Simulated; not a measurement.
# Bi₂Se₃ quintuple layer bilayer from above and from the side

Bi₂Se₃ quintuple layer bilayer; a = 4.126 Å in the plane. Cell and atoms were relaxed with PBE with D3(BJ) dispersion.

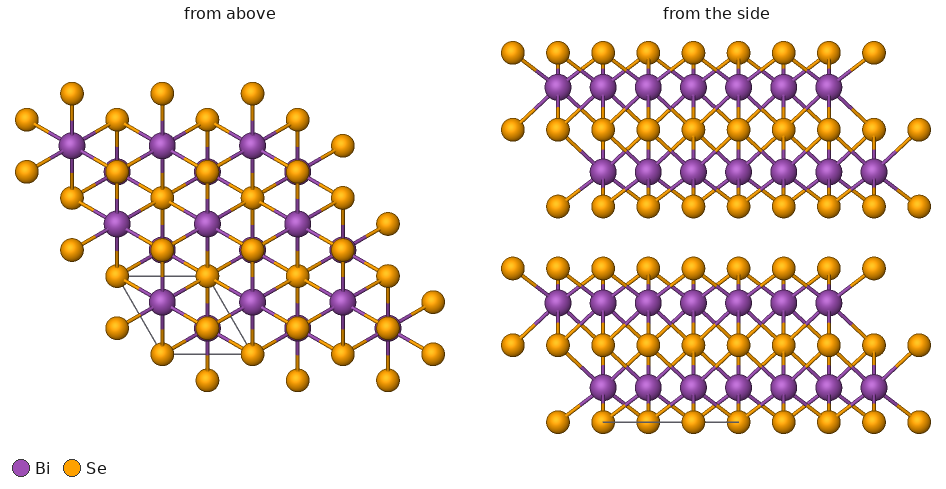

Two layers lie on one another. The gap between them, from the highest nuclei of one to the lowest of the next, measures 2.83 Å, and no bonds cross it. The closest atoms on its two sides are 3.70 Å apart. Around each Bi lie six Se, at the corners of a distorted octahedron, 2.86–3.07 Å away. Seen from above, the upper and lower neighbours of Bi show at different places, turned by about 60°, which tells the octahedron from a prism.

Run time: 4.8 min on 4 threads of Arm Neoverse V1, shared host (cell relaxation, PBE-D3(BJ), Bi2Se3, 10 atoms, k-mesh 12×12×1, cutoff 420 eV).
